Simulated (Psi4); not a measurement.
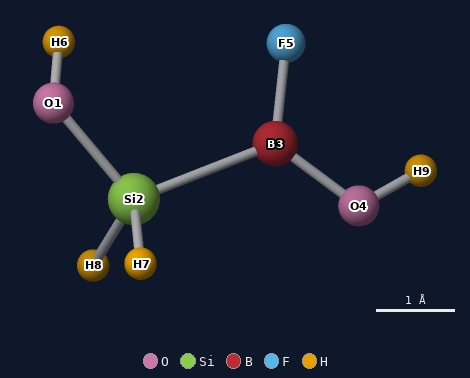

*The input geometry (ball-and-stick view, seen at a tilt; atoms are numbered from 1 in the order of the input).*

Bond lengths as drawn: B–F 1.34 Å, B–O 1.35 Å, B–Si 2.04 Å, H–O 0.96 Å, H–Si 1.48 to 1.49 Å and O–Si 1.65 Å.

Run report: BSiH₄O₂F, excited-state calculation

- system: BSiH₄O₂F
- method: TDA (PBE)/cc-pV(D+d)Z, RKS (Psi4 1.11)

The geometry comes from this level: PBE0-D4/def2-TZVP.

### The input (bfh4o2si.py)
```python
import psi4

psi4.set_memory('1600 MB')
psi4.set_num_threads(1)
psi4.set_output_file('psi4.out', False)

molecule = psi4.geometry("""
O      1.152500     0.650100     1.703000
Si     0.837600    -0.439800     0.500200
B     -0.701500     0.194000    -0.670900
O     -0.968000    -0.381600    -1.859000
F     -1.488500     1.196900    -0.250400
H      0.401000     1.098100     2.092900
H      2.093300    -0.579800    -0.278100
H      0.493300    -1.781600     1.056300
H     -1.731300    -0.002600    -2.311100
units angstrom
symmetry c1
""")

psi4.set_options({
    'basis': 'cc-pV(D+d)Z',
    'reference': 'rks',
    'puream': True,
    'scf_type': 'pk',
    'dft_radial_points': 99,
    'dft_spherical_points': 590,
    'save_jk': True,
})

from psi4.driver.procrouting.response.scf_response import tdscf_excitations
E, wfn = psi4.energy("pbe", molecule=molecule, return_wfn=True)
states = tdscf_excitations(wfn, states=4, tda=True)
for k, s in enumerate(states, 1):
    print(f"root {k}: {s['EXCITATION ENERGY'] * 27.211386:.4f} eV  f = {s['OSCILLATOR STRENGTH (LEN)']:.4f}  {s['SYMMETRY']}")
print(f'total energy {E:.8f} hartree = {E * 27.211386:.5f} eV')
```

Machine: 1 thread of Intel Xeon (Granite Rapids), 64 GiB of memory available, shared host.

Launched with:
```bash
python bfh4o2si.py
```

### What the program printed
```
Psi4 1.11 release

   => Loading Basis Set <=

    Name: CC-PV(D+D)Z
    Role: ORBITAL
    Keyword: BASIS

         ---------------------------------------------------------
                                   SCF
                              RKS Reference
                        1 Threads,   1525 MiB Core
         ---------------------------------------------------------

  ==> Geometry <==

    Molecular point group: c1
    Full point group: C1

    Geometry (in Angstrom), charge = 0, multiplicity = 1:

       Center              X                  Y                   Z               Mass
    ------------   -----------------  -----------------  -----------------  -----------------
         O            1.241340135156     0.484263674348     1.703852172507    15.994914619570
         SI           0.926440135156    -0.605636325652     0.501052172507    27.976926534650
         B           -0.612659864844     0.028163674348    -0.670047827493    11.009305360000
         O           -0.879159864844    -0.547436325652    -1.858147827493    15.994914619570
         F           -1.399659864844     1.031063674348    -0.249547827493    18.998403162730
         H            0.489840135156     0.932263674348     2.093752172507     1.007825032230
         H            2.182140135156    -0.745636325652    -0.277247827493     1.007825032230
         H            0.582140135156    -1.947436325652     1.057152172507     1.007825032230
         H           -1.642459864844    -0.168436325652    -2.310247827493     1.007825032230

  Running in c1 symmetry.

  Rotational constants: A =      0.23143  B =      0.07968  C =      0.06091 [cm^-1]
  Rotational constants: A =   6938.05847  B =   2388.71020  C =   1826.06606 [MHz]
  Nuclear repulsion =  215.356529037151603

  Charge       = 0
  Multiplicity = 1
  Electrons    = 48
  Nalpha       = 24
  Nbeta        = 24

  ==> Algorithm <==

  SCF Algorithm Type is PK.
  DIIS enabled.
  MOM disabled.
  Fractional occupation disabled.
  Guess Type is SAD.
  Energy threshold   = 1.00e-06
  Density threshold  = 1.00e-06
  Integral threshold = 1.00e-12

  ==> Primary Basis <==

  Basis Set: CC-PV(D+D)Z
    Blend: CC-PV(D+D)Z
    Number of shells: 45
    Number of basis functions: 99
    Number of Cartesian functions: 105
    Spherical Harmonics?: true
    Max angular momentum: 2

  ==> DFT Potential <==

   => LibXC <=

    Version 7.1.2

   => Composite Functional: PBE <=

    PBE GGA Exchange-Correlation Functional

    Deriv               =              1
    GGA                 =           TRUE
    Meta                =          FALSE

    Exchange Hybrid     =          FALSE
    MP2 Hybrid          =          FALSE

   => Exchange Functionals <=

    1.0000     XC_GGA_X_PBE

   => Correlation Functionals <=

    1.0000     XC_GGA_C_PBE

   => LibXC Density Thresholds  <==

    XC_GGA_C_PBE:  1.00E-12
    XC_GGA_X_PBE:  1.00E-15

   => Molecular Quadrature <=

    Radial Scheme          =       TREUTLER
    Pruning Scheme         =           NONE
    Nuclear Scheme         =       TREUTLER

    Blocking Scheme        =         OCTREE
    BS radius alpha        =              1
    Pruning alpha          =              1
    Radial Points          =             99
    Spherical Points       =            590
    Total Points           =         499137
    Total Blocks           =           3556
    Max Points             =            256
    Max Functions          =             99
    Weights Tolerance      =       1.00E-15

  ==> Integral Setup <==

  Using in-core PK algorithm.
   Calculation information:
      Number of atoms:                   9
      Number of AO shells:              45
      Number of primitives:            159
      Number of atomic orbitals:       105
      Number of basis functions:        99

      Integral cutoff                 1.00e-12
      Number of threads:                 1

  Performing in-core PK
  Using 24507450 doubles for integral storage.
  We computed 476471 shell quartets total.
  Whereas there are 536130 unique shell quartets.

  ==> DiskJK: Disk-Based J/K Matrices <==

    J tasked:                  Yes
    K tasked:                   No
    wK tasked:                  No
    Memory [MiB]:              732
    Schwarz Cutoff:          1E-12

  Cached 33.4% of DFT collocation blocks in 0.352 [GiB].

  Minimum eigenvalue in the overlap matrix is 5.1440179106E-03.
  Reciprocal condition number of the overlap matrix is 1.2230635153E-03.
    Using symmetric orthogonalization.

  ==> Pre-Iterations <==

  SCF Guess: Superposition of Atomic Densities via on-the-fly atomic UHF (no occupation information).

   -------------------------
    Irrep   Nso     Nmo
   -------------------------
     A         99      99
   -------------------------
    Total      99      99
   -------------------------

  ==> Iterations <==

                        Total Energy        Delta E     RMS |[F,P]|

   @RKS iter SAD:  -566.14821845640847   -5.66148e+02   0.00000e+00
   @RKS iter   1:  -566.39180823290872   -2.43590e-01   9.55817e-03 ADIIS/DIIS
   @RKS iter   2:  -565.26386497296949    1.12794e+00   1.89691e-02 ADIIS/DIIS
   @RKS iter   3:  -566.70893760167314   -1.44507e+00   2.48106e-03 ADIIS/DIIS
   @RKS iter   4:  -566.73621258535127   -2.72750e-02   1.03911e-03 ADIIS/DIIS
   @RKS iter   5:  -566.73905406724748   -2.84148e-03   4.95434e-04 ADIIS/DIIS
   @RKS iter   6:  -566.73997023804372   -9.16171e-04   1.03052e-04 ADIIS/DIIS
   @RKS iter   7:  -566.74000842730186   -3.81893e-05   4.87061e-05 DIIS
   @RKS iter   8:  -566.74001705031810   -8.62302e-06   9.99109e-06 DIIS
   @RKS iter   9:  -566.74001757844997   -5.28132e-07   2.31008e-06 DIIS
   @RKS iter  10:  -566.74001760691760   -2.84676e-08   3.25033e-07 DIIS
  Energy and wave function converged.

  ==> Post-Iterations <==

   Electrons on quadrature grid:
      Ntotal   =   48.0000005301 ; deviation = 5.301e-07

    Orbital Energies [Eh]
    ---------------------

    Doubly Occupied:

       1A    -65.427037     2A    -24.280590     3A    -18.798056
       4A    -18.759462     5A     -6.575664     6A     -5.057638
       7A     -3.470883     8A     -3.468095     9A     -3.467612
      10A     -1.110236    11A     -0.957573    12A     -0.911346
      13A     -0.534441    14A     -0.500126    15A     -0.476270
      16A     -0.424490    17A     -0.401066    18A     -0.385883
      19A     -0.328071    20A     -0.323267    21A     -0.315455
      22A     -0.310053    23A     -0.262005    24A     -0.237511

    Virtual:

      25A     -0.041999    26A     -0.013252    27A      0.027821
      28A      0.057734    29A      0.079017    30A      0.099558
      31A      0.117408    32A      0.141178    33A      0.185794
      34A      0.245650    35A      0.276634    36A      0.284992
      37A      0.322770    38A      0.333003    39A      0.341119
      40A      0.374427    41A      0.402113    42A      0.415960
      43A      0.461853    44A      0.481718    45A      0.550585
      46A      0.581158    47A      0.607844    48A      0.669610
      49A      0.715002    50A      0.740004    51A      0.789684
      52A      0.839103    53A      0.861617    54A      0.904874
      55A      0.911047    56A      0.973172    57A      0.976538
      58A      1.006877    59A      1.083380    60A      1.172593
      61A      1.195762    62A      1.220084    63A      1.259291
      64A      1.302195    65A      1.308211    66A      1.321130
      67A      1.374510    68A      1.430820    69A      1.453664
      70A      1.489292    71A      1.557612    72A      1.596406
      73A      1.792429    74A      1.815782    75A      1.863533
      76A      1.935610    77A      2.040305    78A      2.068250
      79A      2.172644    80A      2.564128    81A      2.692688
      82A      2.708091    83A      2.801918    84A      2.805206
      85A      2.831153    86A      2.886794    87A      2.966148
      88A      2.999621    89A      3.010246    90A      3.047067
      91A      3.087185    92A      3.117653    93A      3.467331
      94A      3.473024    95A      3.523893    96A      3.547979
      97A      3.623249    98A      3.778324    99A      3.922071

    Final Occupation by Irrep:
              A
    DOCC [    24 ]
    NA   [    24 ]
    NB   [    24 ]

  @RKS Final Energy:  -566.74001760691760

   => Energetics <=

    Nuclear Repulsion Energy =            215.3565290371516028
    One-Electron Energy =               -1212.3487042569190635
    Two-Electron Energy =                 484.0334049822865268
    DFT Exchange-Correlation Energy =     -53.7812473694367483
    Empirical Dispersion Energy =           0.0000000000000000
    VV10 Nonlocal Energy =                  0.0000000000000000
    Total Energy =                       -566.7400176069176041

Computation Completed

Properties will be evaluated at   0.000000,   0.000000,   0.000000 [a0]

Properties computed using the SCF density matrix

 Multipole Moments:

 ------------------------------------------------------------------------------------
     Multipole            Electronic (a.u.)      Nuclear  (a.u.)        Total (a.u.)
 ------------------------------------------------------------------------------------

 L = 1.  Multiply by 2.5417464519 to convert [e a0] to [Debye]
 Dipole X            :         -4.2973483            3.4374619           -0.8598864
 Dipole Y            :          3.0548240           -2.8216325            0.2331915
 Dipole Z            :         -1.7535359            1.4127673           -0.3407686
 Magnitude           :                                                    0.9538900

 ------------------------------------------------------------------------------------

	total time  =         17 seconds =       0.28 minutes

******************************************************************************************
**********                               WARNING                                **********
**********       The names of excited state variables changed between 1.5       **********
**********     and 1.6. For a quick solution, remove the symmetry specifier     **********
**********   from the variable name. For full details, see 'Notes on Psivars'   **********
**********                        in the documentation.                         **********
******************************************************************************************

         ---------------------------------------------------------
                         TDSCF excitation energies
         ---------------------------------------------------------

  ==> Options <==

     Residual threshold  : 1.0000e-04
     Initial guess       : denominators
     Reference           : RHF
     Solver type         : TDA (Davidson)

  ==> Requested Excitations <==

      4 singlet states with A symmetry

  ==> Seeking the lowest 4 singlet states with A symmetry

                         Generalized Davidson Solver

  ==> Options <==

    Max number of iterations        = 60
    Eigenvector tolerance           = 1.0000e-04
    Max number of expansion vectors = 800

  => Iterations <=
                           Max[D[value]]     Max[|R|]   # vectors
  DavidsonSolver iter   1:   2.63083e-01  7.23193e-02     16
  DavidsonSolver iter   2:   5.91081e-03  1.65458e-02     20
  DavidsonSolver iter   3:   2.33239e-04  3.21259e-03     24
  DavidsonSolver iter   4:   1.00729e-05  4.35038e-04     28
  DavidsonSolver iter   5:   1.38432e-07  4.17888e-05     32      Converged

******************************************************************************************
**********                               WARNING                                **********
**********  Length-gauge rotatory strengths are **NOT** gauge-origin invariant  **********
******************************************************************************************

                                    Excitation Energy         Total Energy        Oscillator Strength             Rotatory Strength
     #   Sym: GS->ES (Trans)        au              eV              au          au (length)    au (velocity)    au (length)    au (velocity)
    ---- -------------------- --------------- --------------- --------------- --------------- --------------- --------------- ---------------
     1        A->A (1 A)       0.21062         5.73122        -566.52940       0.0257          0.0024          0.0108         -0.0227
     2        A->A (1 A)       0.23121         6.29159        -566.50881       0.0085          0.0190          0.0535          0.0331
     3        A->A (1 A)       0.23520         6.40020        -566.50481       0.0294          0.0008         -0.1100         -0.0175
     4        A->A (1 A)       0.25732         7.00200        -566.48270       0.0139          0.0036          0.0753          0.0320

Contributing excitations
Only contributions with abs(coeff) > 1.00e-01 will be printed:

Excited State    1 (1 A):   0.21062 au   216.33 nm f = 0.0257
  Sums of squares: Xssq =  1.000000e+00
     22a  ->  25a     0.115627 ( 1.337%)
     23a  ->  25a    -0.278610 ( 7.762%)
     24a  ->  25a     0.938843 (88.143%)

Excited State    2 (1 A):   0.23121 au   197.06 nm f = 0.0085
  Sums of squares: Xssq =  1.000000e+00
     23a  ->  25a     0.321762 (10.353%)
     24a  ->  26a    -0.935993 (87.608%)

Excited State    3 (1 A):   0.23520 au   193.72 nm f = 0.0294
  Sums of squares: Xssq =  1.000000e+00
     19a  ->  25a    -0.101684 ( 1.034%)
     23a  ->  25a    -0.880326 (77.497%)
     23a  ->  26a     0.123451 ( 1.524%)
     24a  ->  25a    -0.263657 ( 6.952%)
     24a  ->  26a    -0.314807 ( 9.910%)

Excited State    4 (1 A):   0.25732 au   177.07 nm f = 0.0139
  Sums of squares: Xssq =  1.000000e+00
     20a  ->  25a    -0.100935 ( 1.019%)
     23a  ->  26a    -0.968754 (93.849%)
     24a  ->  26a    -0.100160 ( 1.003%)

******************************************************************************************
**********                               WARNING                                **********
**********       The names of excited state variables changed between 1.5       **********
**********     and 1.6. For a quick solution, remove the symmetry specifier     **********
**********   from the variable name. For full details, see 'Notes on Psivars'   **********
**********                        in the documentation.                         **********
******************************************************************************************
```

### Standard output
```
root 1: 5.7312 eV  f = 0.0257  A
root 2: 6.2916 eV  f = 0.0085  A
root 3: 6.4002 eV  f = 0.0294  A
root 4: 7.0020 eV  f = 0.0139  A
total energy -566.74001761 hartree = -15421.78138 eV
```

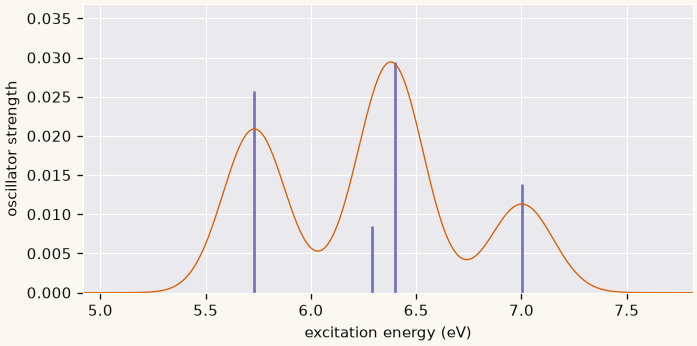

*Computed excitations as sticks (degenerate states added up, dark ones marked on the axis), with a Gaussian envelope of 0.35 eV full width at half maximum, scaled to the tallest.*

Of the 4 states the lowest lies at 5.73 eV (f = 0.026); the strongest line is at 6.40 eV, or 194 nm (f = 0.029).

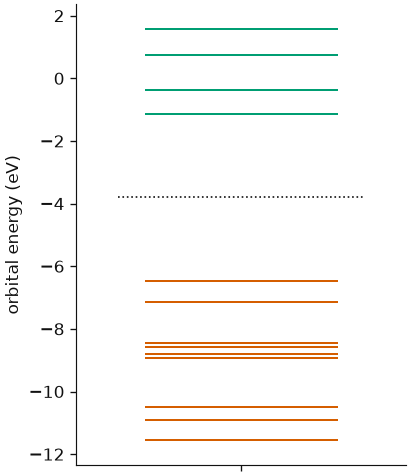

*Orbital energies near the frontier; the dotted line parts filled from empty levels, and levels within 0.02 eV of each other stand side by side.*

Highest filled −6.46 eV, lowest empty −1.14 eV, 5.32 eV apart.

### Summary

- outcome: converged
- total energy: −566.740018 hartree
- basis functions: 99
- HOMO: −6.46 eV
- LUMO: −1.14 eV
- dipole moment: 2.42 D
- lowest excitation: 5.73 eV
- wall time: 38 s
- peak memory: 0.88 GiB
